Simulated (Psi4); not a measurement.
Field calculation of C2H3O

The run: field calculation of C2H3O, multiplicity 2, SMILES [CH2]C=O. Method and program: HF/6-311G*, ROHF, in an applied electric field (Psi4 1.11).

The geometry comes from this level: PBE0-D4/def2-TZVP.

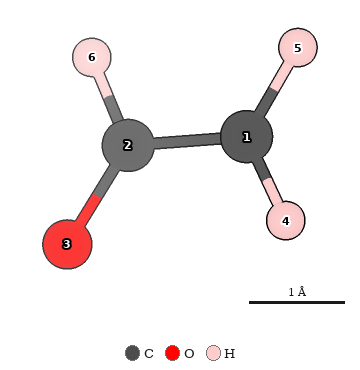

Fig. 1: The input geometry (ball-and-stick view, seen at an oblique angle; atoms are numbered from 1 in the order of the input). Bond lengths as drawn: C–C 1.42 Å, C–H 1.08 to 1.11 Å and C–O 1.23 Å.

**Input (job.inp)**
```
memory 1600 MB

molecule system {
  0 2
  C
  C 1 r2
  O 2 r3 1 a3
  H 1 r4 2 a4 3 d4
  H 1 r5 4 a5 2 d5
  H 2 r6 3 a6 1 d6

  r2 = 1.420244
  r3 = 1.226257
  a3 = 123.029
  r4 = 1.083457
  a4 = 119.22229
  d4 = 0.00638
  r5 = 1.083402
  a5 = 119.62554
  d5 = -179.99155
  r6 = 1.106215
  a6 = 120.19056
  d6 = -179.99925
  symmetry c1
  no_reorient
  no_com
}

set globals {
  basis 6-311G*
  reference rohf
  scf_type pk
  perturb_h true
  perturb_with dipole
  perturb_dipole [0.001, 0.0, 0.0]
}

energy('scf')
```

Hardware: 1 thread of AMD EPYC (Zen 3), 176 GiB of memory available, shared host.

Launched with:
```bash
psi4 -i job.inp -o job.out -n 1
```

**The program's output**
```
Psi4 1.11 release

   => Loading Basis Set <=

    Name: 6-311G*
    Role: ORBITAL
    Keyword: BASIS

         ---------------------------------------------------------
                                   SCF
                             ROHF Reference
                        1 Threads,   1525 MiB Core
         ---------------------------------------------------------

  ==> Geometry <==

    Molecular point group: c1
    Full point group: C1

    Geometry (in Angstrom), charge = 0, multiplicity = 2:

       Center              X                  Y                   Z               Mass
    ------------   -----------------  -----------------  -----------------  -----------------
         C            0.000003008721     0.359553719590    -1.192191985969    12.000000000000
         C            0.000003008721     0.359553719590     0.228052014031    12.000000000000
         O            0.000003008721    -0.668533765246     0.896439890621    15.994914619570
         H           -0.000102282154    -0.586014104481    -1.721134846629     1.007825032230
         H           -0.000032641987     1.286725262534    -1.752649675976     1.007825032230
         H            0.000015524897     1.347115755605     0.726482401438     1.007825032230

  Running in c1 symmetry.

  Rotational constants: A =      2.25529  B =      0.38517  C =      0.32898 [cm^-1]
  Rotational constants: A =  67611.94252  B =  11547.00577  C =   9862.63092 [MHz]
  Nuclear repulsion =   63.819197742751797

  Charge       = 0
  Multiplicity = 2
  Electrons    = 23
  Nalpha       = 12
  Nbeta        = 11

  ==> Algorithm <==

  SCF Algorithm Type is PK.
  DIIS enabled.
  MOM disabled.
  Fractional occupation disabled.
  Guess Type is SAD.
  Energy threshold   = 1.00e-06
  Density threshold  = 1.00e-06
  Integral threshold = 1.00e-12

  ==> Primary Basis <==

  Basis Set: 6-311G*
    Blend: 6-311G*
    Number of shells: 33
    Number of basis functions: 63
    Number of Cartesian functions: 66
    Spherical Harmonics?: true
    Max angular momentum: 2

  ==> Integral Setup <==

  Using in-core PK algorithm.
   Calculation information:
      Number of atoms:                   6
      Number of AO shells:              33
      Number of primitives:             66
      Number of atomic orbitals:        66
      Number of basis functions:        63

      Integral cutoff                 1.00e-12
      Number of threads:                 1

  Performing in-core PK
  Using 4066272 doubles for integral storage.
  We computed 152077 shell quartets total.
  Whereas there are 157641 unique shell quartets.

  ==> DiskJK: Disk-Based J/K Matrices <==

    J tasked:                  Yes
    K tasked:                  Yes
    wK tasked:                  No
    Memory [MiB]:             1144
    Schwarz Cutoff:          1E-12

  Perturbing V by 0.001000 mu(x).
  Minimum eigenvalue in the overlap matrix is 4.6327415607E-03.
  Reciprocal condition number of the overlap matrix is 8.8166947903E-04.
    Using symmetric orthogonalization.

  ==> Pre-Iterations <==

  SCF Guess: Superposition of Atomic Densities via on-the-fly atomic UHF (no occupation information).

   -------------------------
    Irrep   Nso     Nmo
   -------------------------
     A         63      63
   -------------------------
    Total      63      63
   -------------------------

  ==> Iterations <==

                        Total Energy        Delta E     RMS |[F,P]|

   @ROHF iter SAD:  -151.41361844978024   -1.51414e+02   0.00000e+00
   @ROHF iter   1:  -152.24146101883582   -8.27843e-01   4.57540e-03 DIIS
   @ROHF iter   2:  -152.27656351688000   -3.51025e-02   3.84475e-03 DIIS
   @ROHF iter   3:  -152.31596845066082   -3.94049e-02   6.65907e-04 DIIS
   @ROHF iter   4:  -152.31859141994715   -2.62297e-03   2.46671e-04 DIIS
   @ROHF iter   5:  -152.31932670598763   -7.35286e-04   1.17492e-04 DIIS
   @ROHF iter   6:  -152.31953552916519   -2.08823e-04   3.10508e-05 DIIS
   @ROHF iter   7:  -152.31954365833718   -8.12917e-06   7.73349e-06 DIIS
   @ROHF iter   8:  -152.31954397714918   -3.18812e-07   2.20882e-06 DIIS
   @ROHF iter   9:  -152.31954401036785   -3.32187e-08   7.93755e-07 DIIS
  Energy and wave function converged.

  ==> Post-Iterations <==

    Orbital Energies [Eh]
    ---------------------

    Doubly Occupied:

       1A    -20.548882     2A    -11.332436     3A    -11.268084
       4A     -1.381174     5A     -1.014468     6A     -0.796374
       7A     -0.687636     8A     -0.635811     9A     -0.581901
      10A     -0.528058    11A     -0.435369

    Singly Occupied:

      12A     -0.167958

    Virtual:

      13A      0.159830    14A      0.181342    15A      0.195104
      16A      0.220707    17A      0.360774    18A      0.400024
      19A      0.499104    20A      0.530739    21A      0.558794
      22A      0.604101    23A      0.654200    24A      0.763906
      25A      0.802623    26A      0.831743    27A      0.861678
      28A      0.874092    29A      0.949830    30A      1.071002
      31A      1.118214    32A      1.193532    33A      1.354575
      34A      1.429738    35A      1.581823    36A      1.699100
      37A      1.699808    38A      1.720871    39A      1.883385
      40A      1.953587    41A      2.126808    42A      2.296250
      43A      2.359679    44A      2.565090    45A      2.667845
      46A      2.877390    47A      2.902226    48A      3.096324
      49A      3.265531    50A      3.286938    51A      3.430194
      52A      3.545183    53A      3.622786    54A      3.710738
      55A      3.871797    56A      3.998718    57A      4.312553
      58A      5.419907    59A      5.534534    60A      6.091205
      61A     24.573152    62A     25.030788    63A     51.615592

    Final Occupation by Irrep:
              A
    DOCC [    11 ]
    SOCC [     1 ]
    NA   [    12 ]
    NB   [    11 ]

  @ROHF Final Energy:  -152.31954401036785

   => Energetics <=

    Nuclear Repulsion Energy =             63.8191977427517969
    One-Electron Energy =                -333.4495949097673702
    Two-Electron Energy =                 117.3108531566477382
    Total Energy =                       -152.3195440103678493

Computation Completed

Properties will be evaluated at   0.000000,   0.000000,   0.000000 [a0]

Properties computed using the SCF density matrix

 Multipole Moments:

 ------------------------------------------------------------------------------------
     Multipole            Electronic (a.u.)      Nuclear  (a.u.)        Total (a.u.)
 ------------------------------------------------------------------------------------

 L = 1.  Multiply by 2.5417464519 to convert [e a0] to [Debye]
 Dipole X            :         -0.0123635           -0.0001119           -0.0124754
 Dipole Y            :         -0.9624090            1.9165629            0.9541539
 Dipole Z            :          1.6261191           -2.5712045           -0.9450854
 Magnitude           :                                                    1.3430382

 ------------------------------------------------------------------------------------

	total time  =          1 seconds =       0.02 minutes

    Psi4 run time: 0:00:00.96
```

**Key numbers**

- outcome: converged
- total energy: −152.319544 hartree
- basis functions: 63
- dipole moment: 3.41 D
- wall time: 2.4 s
- peak memory: 0.19 GiB
